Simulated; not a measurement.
# SiC/TaC: a contact from a semiconductor to a metal

Aim: where the metal's Fermi level sits in the semiconductor's gap in SiC/TaC, and what the stack passes. The semiconductor is SiC zinc blende(111), undoped, with its far face capped by hydrogen, and the metal is TaC rock salt(111), in direct contact. After relaxation the nearest pair at the metal is Ta–Si at 3.00 Å, at a slant. The common net has a side of 3.097 Å, which strains the semiconductor by +0.0 % and the metal by -2.2 %, against typed lattice constants near PBE's. The first steps treat the bulk crystals alone.

Main program and level: unnamed code; PBE DFT, plane waves, PAW files, in the first sound run; inputs show where later runs differ.

## Step 1: The starting structure

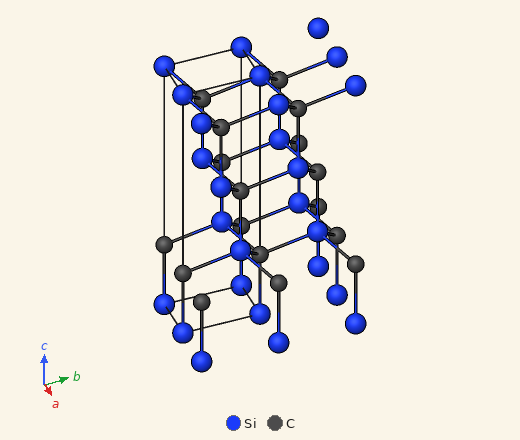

The cell as given, from a free direction (silicon blue, carbon dark grey). 2×2×1 cells are drawn. Bonds to atoms that aren't drawn are left out. Some periodic images of atoms are drawn too.

## Step 2: The strained electrode, electrode SiC zinc blende(111)

The electrode is held to the junction's net and relaxed along the normal; its spacing is used for the ideal lead layers.

Contents of input.yaml:

```yaml
crystal:
  lattice:
    - [3.097, 0.0, 0.0]
    - [-1.5485, 2.6820806755, 0.0]
    - [0.0, 0.0, 7.5866014998]
  atoms:
    - { symbol: Si, position: [0.0, 0.0, 0.0] }
    - { symbol: C, position: [0.0, 0.0, 0.25] }
    - { symbol: Si, position: [0.3333333333, 0.6666666667, 0.3333333333] }
    - { symbol: C, position: [0.3333333333, 0.6666666667, 0.5833333333] }
    - { symbol: Si, position: [0.6666666667, 0.3333333333, 0.6666666667] }
    - { symbol: C, position: [0.6666666667, 0.3333333333, 0.9166666667] }
kpoints:
  mp_grid: { grid: [12, 12, 4] }
scf:
  occupations: { method: fermi_dirac, width: 0.1 }
  max_iter: 150
hamiltonian:
  xc: pbe
relax:
  f_tol: 0.01
  max_steps: 40
  cell: { fix: [a, b, angles] }
```

The run is started by

```
$ dft run input.yaml --threads 4 --pin off --max-ram 10240MiB --backend cpu --events-out ev --progress --plain --runs-dir out
```

Numbers of over 12 decimals in the logs are rounded to 6 here.

The program printed:

```text
Engine: dft, aarch64-unknown-linux-gnu
Pseudopotentials: kind: paw
Pseudopotential: Si, paw, valence charge 4, recommended cutoff 420 eV (normal), Si.paw
Pseudopotential: C, paw, valence charge 4, recommended cutoff 420 eV (normal), C.paw
Functional definition: PBE
  parameter kappa = 0.804
  parameter beta = 0.066725
  exchange = pbe_x(kappa = kappa, mu = beta*pi^2/3)
  correlation = pbe_c(beta = beta)
Crystal: 6 atoms, lattice volume = 63.017 Å³
Basis set: ecut = 420 eV, 1225 PW (Γ), exchange–correlation on 48×48×108 points (8 copies of the dense FFT grid, shifted against one another)
Bands: 18, of which v1, the nominal top of the filled ones, is band 12 counted from 1 (11 counted from 0)
Symmetry: 18 space group operations
Space group: R3m (ITA 160), of the structure as read, at distance tolerance 4.0e-5 Å
k-points: 69 of 576 (time reversal used)
Non-local potential: Si, projectors of the file, l = 0: 2, l = 1: 2, l = 2: 2
Non-local potential: C, projectors of the file, l = 0: 2, l = 1: 2, l = 2: 1
PAW form: soft (Blöchl's): semilocal exchange-correlation on the pseudo side does not see the compensation charge
PAW one-centre angular grid: Si, 110 points (default); XC on 64 Gauss nodes
PAW one-centre angular grid: C, 110 points (default); XC on 64 Gauss nodes
Initial density: superposition of atomic densities (neutral atoms: chi_scale 0, normalization atom), corrected by the library's trained network
Initial wavefunctions: pseudopotential atomic-orbital guess
Functional: x = pbe(κ = 0.804, μ = 0.219515), c = pbe(β = 0.066725)
SCF iter   1: F=—  HF=-2661.480583 eV  |F-HF|=—  |Δ(HF+E_count)|=         —  Δρ=2.38e-3  dr2=3.80e-3  ethr=1.77e-3  ⟨swp⟩=5.7  Hψ=7146  notcnv=0
preconditioner: auto → none  [insulator: Δε(μ)=1.348 eV  Ē_g=11.854 eV  σ=0.100 eV  W_gap=1.00  n_scr=4 (ndim 8)  ℏωp=22.9 eV  f_vac=0.000  D(μ)=0.00/eV (n_scr^D=0)  ε∞_Penn≈4.7]
SCF iter   2: F=—  HF=-2661.480514 eV  |F-HF|=—  |Δ(HF+E_count)|=   6.86e-5  Δρ=5.54e-4  dr2=5.85e-5  ethr=1.58e-5  ⟨swp⟩=2.3  Hψ=2590  notcnv=0
SCF iter   3: F=—  HF=-2661.480679 eV  |F-HF|=—  |Δ(HF+E_count)|=   1.65e-4  Δρ=2.58e-4  dr2=1.20e-5  ethr=2.44e-7  ⟨swp⟩=2.8  Hψ=1980  notcnv=0
iter 4 did not close the SCF: its close was put off for the readings that it lacked (scf_convergence_deferred on its scf_iter line)
SCF iter   4: F=-2661.480725 eV  HF=-2661.480725 eV  |F-HF|=1.88e-7  |Δ(HF+E_count)|=   4.61e-5  Δρ=1.36e-5  dr2=5.17e-8  ethr=5.01e-8  ⟨swp⟩=2.0  Hψ=1946  notcnv=0
iter 5 did not close the SCF: its close was put off for the readings that it lacked (scf_convergence_deferred on its scf_iter line)
SCF iter   5: F=-2661.480725 eV  HF=-2661.480725 eV  |F-HF|=7.41e-10  |Δ(HF+E_count)|=   2.12e-7  Δρ=1.49e-6  dr2=9.24e-10  ethr=2.16e-10  ⟨swp⟩=2.0  Hψ=1968  notcnv=0
SCF iter   6: F=-2661.480725 eV  HF=-2661.480725 eV  |F-HF|=3.09e-11  |Δ(HF+E_count)|=  8.72e-10  Δρ=2.40e-7  dr2=2.16e-11  ethr=3.85e-12  ⟨swp⟩=1.4  Hψ=3467  notcnv=0
SCF 1 converged in 6 iterations: F = -2661.480725 eV  dr2 = 2.16e-11
  greatest PAW one-centre occupation: 0.643 electrons in one spin orbital (limit 2), on the C atom at site 5 (counted from 0), in its partial waves of l = 0
relax step   1: F+E_penalty+E_count = -2661.48072521 eV  Δ(F+E_penalty+E_count) = +0.000e0 eV  max|allowed force component| = 6.019e-4 eV/Å  Δτ_max = 0.0000 Å  P = -0.028 GPa  Ω = 63.017 Å³  fix = [a, b, alpha, beta, gamma]  reactions: a -0.015, b -0.015 GPa  (6 SCF iters, dr2 threshold 1.00e-7 eV, accepted)
Crystal: 6 atoms, lattice volume = 63.013 Å³
Initial density: handed on by an earlier stage of this run
Initial wavefunctions: those handed on with the density
iter 1 solved again at ethr=1.37e-9 eV; its pass at ethr=3.10e-3 eV (dr2=3.29e-7 eV) is discarded
SCF iter   1: F=—  HF=-2661.480711 eV  |F-HF|=—  |Δ(HF+E_count)|=         —  Δρ=2.20e-5  dr2=3.34e-7  ethr=1.37e-9  ⟨swp⟩=2.7  Hψ=6870  notcnv=0
preconditioner: auto → none  [insulator: Δε(μ)=1.373 eV  Ē_g=11.864 eV  σ=0.100 eV  W_gap=1.00  n_scr=4 (ndim 8)  ℏωp=22.9 eV  f_vac=0.000  D(μ)=0.00/eV (n_scr^D=0)  ε∞_Penn≈4.7]
SCF iter   2: F=—  HF=-2661.480735 eV  |F-HF|=—  |Δ(HF+E_count)|=   2.39e-5  Δρ=5.92e-6  dr2=1.72e-8  ethr=1.37e-9  ⟨swp⟩=2.0  Hψ=2070  notcnv=0
iter 3 did not close the SCF: its close was put off for the readings that it lacked (scf_convergence_deferred on its scf_iter line)
SCF iter   3: F=-2661.480735 eV  HF=-2661.480735 eV  |F-HF|=8.64e-11  |Δ(HF+E_count)|=   4.45e-9  Δρ=1.91e-6  dr2=1.30e-9  ethr=7.19e-11  ⟨swp⟩=2.1  Hψ=2054  notcnv=0
iter 4 did not close the SCF: its close was put off for the readings that it lacked (scf_convergence_deferred on its scf_iter line)
SCF iter   4: F=-2661.480735 eV  HF=-2661.480735 eV  |F-HF|=1.64e-11  |Δ(HF+E_count)|=  2.50e-11  Δρ=3.09e-7  dr2=2.37e-11  ethr=5.40e-12  ⟨swp⟩=2.0  Hψ=2072  notcnv=0
iter 5 did not close the SCF: its close was put off for the readings that it lacked (scf_convergence_deferred on its scf_iter line)
SCF iter   5: F=-2661.480735 eV  HF=-2661.480735 eV  |F-HF|=9.09e-13  |Δ(HF+E_count)|=  1.86e-11  Δρ=2.91e-8  dr2=3.26e-13  ethr=1.00e-12  ⟨swp⟩=1.0  Hψ=1242  notcnv=0
iter 6 did not close the SCF: its close was put off for the readings that it lacked (scf_convergence_deferred on its scf_iter line)
SCF iter   6: F=-2661.480735 eV  HF=-2661.480735 eV  |F-HF|=4.55e-13  |Δ(HF+E_count)|=  4.55e-13  Δρ=5.73e-9  dr2=1.10e-14  ethr=1.00e-12  ⟨swp⟩=1.0  Hψ=1242  notcnv=0
SCF iter   7: F=-2661.480735 eV  HF=-2661.480735 eV  |F-HF|=0.00e0  |Δ(HF+E_count)|=  1.36e-12  Δρ=1.24e-9  dr2=7.56e-16  ethr=1.00e-12  ⟨swp⟩=1.0  Hψ=2760  notcnv=0
SCF 2 converged in 7 iterations: F = -2661.480735 eV  dr2 = 7.56e-16
relax step   2: F+E_penalty+E_count = -2661.48073472 eV  Δ(F+E_penalty+E_count) = -9.504e-6 eV  max|allowed force component| = 1.022e-3 eV/Å  Δτ_max = 0.0000 Å  P = -0.011 GPa  Ω = 63.013 Å³  energy of the carried Pulay correction = +8.637e-6 eV  fix = [a, b, alpha, beta, gamma]  reactions: a -0.010, b -0.010 GPa  (7 SCF iters, dr2 threshold 7.10e-9 eV, accepted)
Initial wavefunctions: pseudopotential atomic-orbital guess (no wavefunctions were taken with the density)
iter 1 solved again at ethr=7.88e-8 eV; its pass at ethr=3.10e-3 eV (dr2=1.89e-5 eV) is discarded
SCF iter   1: F=—  HF=-2661.480711 eV  |F-HF|=—  |Δ(HF+E_count)|=         —  Δρ=4.10e-6  dr2=4.73e-9  ethr=7.88e-8  ⟨swp⟩=3.0  Hψ=10492  notcnv=0
eigensolver tolerance schedule: the retry pair's looser diagonalisation over-reported the residual by 3996.91 of it (diagonalisation noise at 0.11 of the residual, at the tolerance the schedule requests for it); recorded, not acted on — ethr = c·dr2/N_el stays at c = 1.0e-1
SCF iter   2: F=—  HF=-2661.480735 eV  |F-HF|=—  |Δ(HF+E_count)|=   2.40e-5  Δρ=2.24e-6  dr2=1.79e-9  ethr=1.97e-11  ⟨swp⟩=3.0  Hψ=2815  notcnv=0
SCF iter   3: F=—  HF=-2661.480735 eV  |F-HF|=—  |Δ(HF+E_count)|=  2.13e-10  Δρ=1.44e-6  dr2=6.54e-10  ethr=7.44e-12  ⟨swp⟩=1.0  Hψ=1242  notcnv=0
SCF iter   4: F=—  HF=-2661.480735 eV  |F-HF|=—  |Δ(HF+E_count)|=  4.27e-11  Δρ=9.20e-7  dr2=2.44e-10  ethr=2.73e-12  ⟨swp⟩=1.0  Hψ=1242  notcnv=0
SCF iter   5: F=—  HF=-2661.480735 eV  |F-HF|=—  |Δ(HF+E_count)|=  1.82e-12  Δρ=7.00e-7  dr2=1.37e-10  ethr=1.02e-12  ⟨swp⟩=1.0  Hψ=1242  notcnv=0
SCF iter   6: F=—  HF=-2661.480735 eV  |F-HF|=—  |Δ(HF+E_count)|=  9.09e-13  Δρ=5.39e-7  dr2=8.16e-11  ethr=1.00e-12  ⟨swp⟩=1.0  Hψ=1242  notcnv=0
iter 7 did not close the SCF: its close was put off for the readings that it lacked (scf_convergence_deferred on its scf_iter line)
SCF iter   7: F=-2661.480735 eV  HF=-2661.480735 eV  |F-HF|=1.82e-12  |Δ(HF+E_count)|=  9.09e-13  Δρ=2.86e-7  dr2=2.31e-11  ethr=1.00e-12  ⟨swp⟩=1.0  Hψ=1242  notcnv=0
iter 8 did not close the SCF: its close was put off for the readings that it lacked (scf_convergence_deferred on its scf_iter line)
SCF iter   8: F=-2661.480735 eV  HF=-2661.480735 eV  |F-HF|=4.55e-13  |Δ(HF+E_count)|=  9.09e-13  Δρ=1.04e-7  dr2=3.04e-12  ethr=1.00e-12  ⟨swp⟩=1.0  Hψ=1242  notcnv=0
iter 9 did not close the SCF: its close was put off for the readings that it lacked (scf_convergence_deferred on its scf_iter line)
SCF iter   9: F=-2661.480735 eV  HF=-2661.480735 eV  |F-HF|=4.55e-13  |Δ(HF+E_count)|=  9.09e-13  Δρ=3.64e-8  dr2=3.63e-13  ethr=1.00e-12  ⟨swp⟩=1.0  Hψ=1242  notcnv=0
iter 10 did not close the SCF: its close was put off for the readings that it lacked (scf_convergence_deferred on its scf_iter line)
SCF iter  10: F=-2661.480735 eV  HF=-2661.480735 eV  |F-HF|=1.36e-12  |Δ(HF+E_count)|=  4.55e-13  Δρ=3.81e-10  dr2=8.67e-17  ethr=1.00e-12  ⟨swp⟩=1.0  Hψ=1242  notcnv=0
SCF iter  11: F=-2661.480735 eV  HF=-2661.480735 eV  |F-HF|=9.09e-13  |Δ(HF+E_count)|=  9.09e-13  Δρ=4.02e-10  dr2=8.26e-17  ethr=1.00e-12  ⟨swp⟩=1.0  Hψ=2766  notcnv=0
SCF 3 converged in 11 iterations: F = -2661.480735 eV  dr2 = 8.26e-17
relax step   3: F+E_penalty+E_count = -2661.48073472 eV  Δ(F+E_penalty+E_count) = +2.274e-12 eV  max|allowed force component| = 1.022e-3 eV/Å  Δτ_max = 0.0000 Å  P = -0.012 GPa  Ω = 63.013 Å³  fix = [a, b, alpha, beta, gamma]  reactions: a -0.011, b -0.011 GPa  stress off target by 1.37e-2 GPa on what of the cell is left free  SCF on the basis re-selected at this cell (its energy is not comparable with the rows above)  (11 SCF iters)
basis re-selected at this cell: Δ(F+E_penalty+E_count) = +2.274e-12 eV, ΔP = -0.000 GPa vs the last step (what re-selecting the basis moved, of the pressure what is left beyond the Pulay correction that the steps carried, after the strain that the cell walked since its last selection, with what the two solves' SCF thresholds leave and, on support functions, any second-order correction that the steps lacked; it is no  [...]
SCF converged after 11 iterations
Free energy (F): -2661.480735 eV
Harris-Foulkes:  -2661.480735 eV  (|F-HF|=9.09e-13)
Internal energy: -2661.480680 eV  (E = F + TS)
E sigma→0 (E₀):  -2661.480708 eV
Entropy (-TS):   -0.000054 eV (-0.009 meV/atom)
Fermi energy:    10.071551 eV
--- Per-component energies (eV) ---
  E_band       = 82.509951
  E_kinetic    = 404.742827
  E_local      = -315.956988  (includes V_loc(G=0)·N_el)
  E_nonlocal   = 154.990211
  E_hartree    = 96.611039
  E_xc         = -315.708293
  E_vxc        = -327.066085  (∫ρ·V_xc dr)
  E_paw        = -1836.062422  (= ΣΔE_a)
  E_vpaw       = -27.422126  (= ΣTr[D̂ρ^β])
  E_aug_tail   = 0.000034  (compensation charges beyond the density's cutoff)
  E_ewald      = -850.097088
  E_smearing   = -0.000054  (= −TS)
  E_closure    = 0.000000  (closes the sum)
  Σ components = -2661.480735   (vs F -2661.480735, Δ=0.00e0)
--- Forces (eV/Å), atoms counted from 1 ---
  atom   1  Si    -0.00000000     0.00000000     0.00102225
  atom   2  C      0.00000000    -0.00000000    -0.00102214
  atom   3  Si    -0.00000000     0.00000000     0.00102225
  atom   4  C      0.00000000    -0.00000000    -0.00102214
  atom   5  Si    -0.00000000     0.00000000     0.00102225
  atom   6  C      0.00000000    -0.00000000    -0.00102214
  max |Σ_I F_I| component: 3.54e-7 eV/Å
--- Stress (GPa, compression-positive) ---
       -0.010601       0.000000      -0.000000
        0.000000      -0.010601      -0.000000
       -0.000000      -0.000000      -0.013740
  P = ⅓ Tr σ = -0.0116 GPa (-0.116 kbar)
--- Relaxed structure (2 steps of the walk, 2 accepted, 1 SCFs on fresh bases) ---
  F+E_penalty+E_count = -2661.48073472 eV   max|allowed force component| = 1.022e-3 eV/Å   (the final SCF, on the basis selected at the relaxed cell)
  cell:  # Å, volume = 63.0125 Å³
    - [3.097000, 0, 0]
    - [-1.548500, 2.682081, 0]
    - [0, 0, 7.586017]
  atoms:
    - { symbol: Si, position: [0, 0, -3.873759538431512e-6] }
    - { symbol: C, position: [0, 0, 0.250004] }
    - { symbol: Si, position: [0.333333, 0.666667, 0.333329] }
    - { symbol: C, position: [0.333333, 0.666667, 0.583337] }
    - { symbol: Si, position: [0.666667, 0.333333, 0.666663] }
    - { symbol: C, position: [0.666667, 0.333333, 0.916671] }
```

Wall time 6.6 s (4 threads of Arm Neoverse V1, shared host); peak memory 0.43 GiB; 25 s of CPU time.

Little changed from the start: no atom moved by 0.005 Å and no cell edge by 0.1 %.

Numbers from this step:

| Quantity | Value |
| --- | --- |
| free energy | -2661.4807 eV |
| Fermi energy | 10.07 eV |
| pressure | -0.01165 GPa |

## Step 3: The strained electrode, electrode TaC rock salt(111)

System of this step: TaC. Symmetry: R-3m, No. 166, trigonal system. The conventional cell has a = 3.097 Å, b = 3.097 Å, c = 7.881 Å, α = 90.00°, β = 90.00°, γ = 120.00°. Ta has 6 C at 2.22 Å nearest. C has 6 Ta at 2.22 Å nearest. Farther neighbours are not listed.

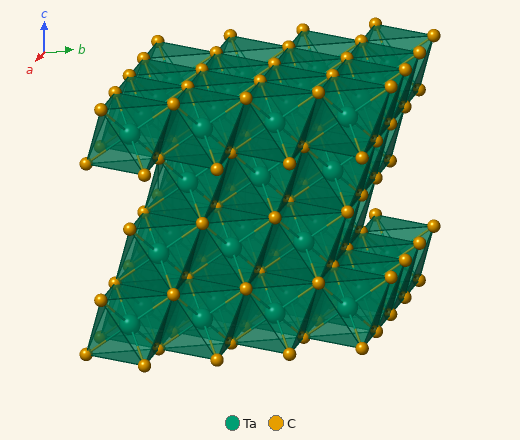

The cell of this step (tantalum teal, carbon orange). 3×3×1 cells are drawn. Some periodic images of atoms are drawn too.

The electrode is held to the junction's net and relaxed along the normal; its spacing is used for the ideal lead layers.

input.yaml, the sections that differ from step 2:

```yaml
crystal:
  lattice:
    - [3.097, 0.0, 0.0]
    - [-1.5485, 2.6820806755, 0.0]
    - [0.0, 0.0, 7.8810501371]
  atoms:
    - { symbol: Ta, position: [0.0, 0.0, 0.0] }
    - { symbol: C, position: [0.3333333333, 0.6666666667, 0.1666666667] }
    - { symbol: Ta, position: [0.6666666667, 0.3333333333, 0.3333333333] }
    - { symbol: C, position: [0.0, 0.0, 0.5] }
    - { symbol: Ta, position: [0.3333333333, 0.6666666667, 0.6666666667] }
    - { symbol: C, position: [0.6666666667, 0.3333333333, 0.8333333333] }
# kpoints, scf, hamiltonian, relax: as in step 2
```

The program printed:

```text
[...]
Crystal: 6 atoms, lattice volume = 65.463 Å³
Basis set: ecut = 420 eV, 1263 PW (Γ), exchange–correlation on 48×48×108 points (8 copies of the dense FFT grid, shifted against one another)
Bands: 32, of which v1, the nominal top of the filled ones, is band 26 counted from 1 (25 counted from 0)
Symmetry: 36 space group operations
[...]
k-points: 69 of 576
[...]
SCF iter   1: F=—  HF=-30553.066335 eV  |F-HF|=—  |Δ(HF+E_count)|=         —  Δρ=1.98e-3  dr2=1.59e-3  ethr=1.77e-3  ⟨swp⟩=5.3  Hψ=8981  notcnv=0
[...]
SCF iter   6: F=-30553.066419 eV  HF=-30553.066419 eV  |F-HF|=5.75e-10  |Δ(HF+E_count)|=   1.79e-9  Δρ=2.36e-6  dr2=2.33e-9  ethr=1.95e-10  ⟨swp⟩=2.9  Hψ=7526  notcnv=0
SCF 1 converged in 6 iterations: F = -30553.066419 eV  dr2 = 2.33e-9
[...]
relax step   1: F+E_penalty+E_count = -30553.06641936 eV  Δ(F+E_penalty+E_count) = +0.000e0 eV  max|allowed force component| = 1.011e-26 eV/Å  Δτ_max = 0.0000 Å  P = +9.322 GPa  Ω = 65.463 Å³  fix = [a, b, alpha, beta, gamma]  reactions: a +14.243, b +14.243 GPa  (6 SCF iters, dr2 threshold 1.00e-7 eV, accepted)
Crystal: 6 atoms, lattice volume = 65.354 Å³
[...]
SCF iter   4: F=-30553.066641 eV  HF=-30553.066641 eV  |F-HF|=1.02e-9  |Δ(HF+E_count)|=   2.00e-7  Δρ=5.19e-6  dr2=1.36e-8  ethr=1.18e-9  ⟨swp⟩=4.0  Hψ=6996  notcnv=0
SCF 2 converged in 4 iterations: F = -30553.066641 eV  dr2 = 1.36e-8
relax step   2: F+E_penalty+E_count = -30553.06664083 eV  Δ(F+E_penalty+E_count) = -2.215e-4 eV  max|allowed force component| = 2.094e-26 eV/Å  Δτ_max = 0.0000 Å  P = +9.923 GPa  Ω = 65.354 Å³  energy of the carried Pulay correction = +2.106e-4 eV  fix = [a, b, alpha, beta, gamma]  reactions: a +14.639, b +14.639 GPa  (4 SCF iters, dr2 threshold 6.00e-7 eV, accepted)
Crystal: 6 atoms, lattice volume = 65.407 Å³
[...]
SCF iter   3: F=-30553.066619 eV  HF=-30553.066619 eV  |F-HF|=7.07e-8  |Δ(HF+E_count)|=   3.88e-7  Δρ=1.77e-5  dr2=1.67e-7  ethr=1.18e-9  ⟨swp⟩=4.3  Hψ=7017  notcnv=0
SCF 3 converged in 3 iterations: F = -30553.066619 eV  dr2 = 1.67e-7
relax step   3: F+E_penalty+E_count = -30553.06661938 eV  Δ(F+E_penalty+E_count) = +2.145e-5 eV  max|allowed force component| = 4.832e-27 eV/Å  Δτ_max = 0.0000 Å  P = +9.631 GPa  Ω = 65.407 Å³  energy of the carried Pulay correction = +1.085e-4 eV  fix = [a, b, alpha, beta, gamma]  reactions: a +14.447, b +14.447 GPa  (3 SCF iters, dr2 threshold 6.00e-7 eV, accepted)
[...]
SCF iter   4: F=-30553.066508 eV  HF=-30553.066508 eV  |F-HF|=0.00e0  |Δ(HF+E_count)|=  1.27e-10  Δρ=2.32e-7  dr2=2.59e-11  ethr=1.00e-12  ⟨swp⟩=4.8  Hψ=7626  notcnv=0
SCF 4 converged in 4 iterations: F = -30553.066508 eV  dr2 = 2.59e-11
relax step   4: F+E_penalty+E_count = -30553.06650755 eV  Δ(F+E_penalty+E_count) = +1.118e-4 eV  max|allowed force component| = 4.967e-28 eV/Å  Δτ_max = 0.0000 Å  P = +9.629 GPa  Ω = 65.407 Å³  fix = [a, b, alpha, beta, gamma]  reactions: a +14.445, b +14.445 GPa  stress off target by 5.01e-3 GPa on what of the cell is left free  SCF on the basis re-selected at this cell (its energy is not comparable with the rows above)  (4 SCF iters)
[...]
SCF converged after 4 iterations
Free energy (F): -30553.066508 eV
[...]
Internal energy: -30553.006641 eV  (E = F + TS)
E sigma→0 (E₀):  -30553.036574 eV
Entropy (-TS):   -0.059866 eV (-9.978 meV/atom)
Fermi energy:    20.313219 eV
[...]
--- Stress (GPa, compression-positive) ---
       14.445397       0.000000       0.000000
        0.000000      14.445397      -0.000000
        0.000000       0.000000      -0.005007
  P = ⅓ Tr σ = 9.6286 GPa (96.286 kbar)
--- Relaxed structure (3 steps of the walk, 3 accepted, 1 SCFs on fresh bases) ---
[...]
cell:  # Å, volume = 65.4070 Å³
    - [3.097000, 0, 0]
    - [-1.548500, 2.682081, 0]
    - [0, 0, 7.874284]
  atoms:
    - { symbol: Ta, position: [0, 0, 0] }
    - { symbol: C, position: [0.333333, 0.666667, 0.166667] }
    - { symbol: Ta, position: [0.666667, 0.333333, 0.333333] }
    - { symbol: C, position: [0, 0, 0.500000] }
    - { symbol: Ta, position: [0.333333, 0.666667, 0.666667] }
    - { symbol: C, position: [0.666667, 0.333333, 0.833333] }
```

Wall time 6.2 s (4 threads); peak memory 0.44 GiB; 23 s of CPU time.

Little changed from the start: no atom moved by 0.005 Å and no cell edge by 0.1 %.

This step gave:

* free energy: -30553.0665 eV
* Fermi energy: 20.31 eV
* pressure: 9.629 GPa

(Continued in part 2 of 5.)

[Logs are printed without paths, hosts, clocks, repeated set-up lines and the standing remarks that a program may print on its own settings, such as how far it seeks lower states.]

[Hosts, paths, dates, database ids (printed as entryN), source tags and the programs' standing remarks are cut or masked in the printed files.]
